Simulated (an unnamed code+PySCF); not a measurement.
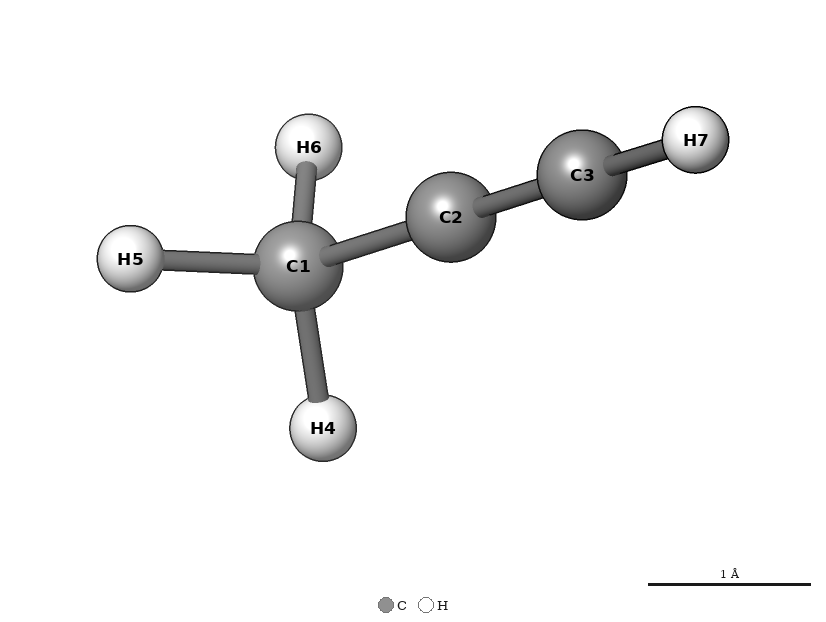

Charge 0, singlet. Geometry: a fixed input geometry, not necessarily a minimum. Basis: def2-SVP. Computed at fixed atoms with the unnamed code. R, U and RO name restricted, unrestricted and restricted open-shell orbitals; core potentials come with def2 and Stuttgart sets past Kr, some runs use density fitting (about 1 meV), and each entry rests on the lowest determinant that the runs found.

```xyz
7
charge 0, multiplicity 1
C     0.0031   -0.0089   -1.2355
C    -0.0034    0.0006    0.2051
C     0.0073    0.0067    1.4240
H    -0.0064   -1.0258   -1.6422
H    -0.8870    0.5199   -1.6273
H     0.8828    0.5154   -1.6278
H    -0.0061    0.0076    2.4971
```

Give total energies (hartree) and correlation energies for R-CCSD(T) (3 frozen); R-MP2 (3 frozen); RHF; U-MP2 (3 frozen); UHF.

```tsv
method	energy (Eh)	correlation (mEh)
RHF	-115.7792	–
UHF	-115.7792	–
R-MP2 (3 frozen)	-116.1777	-398.6
U-MP2 (3 frozen)	-116.1777	-398.6
R-CCSD(T) (3 frozen)	-116.2224	-443.2
```
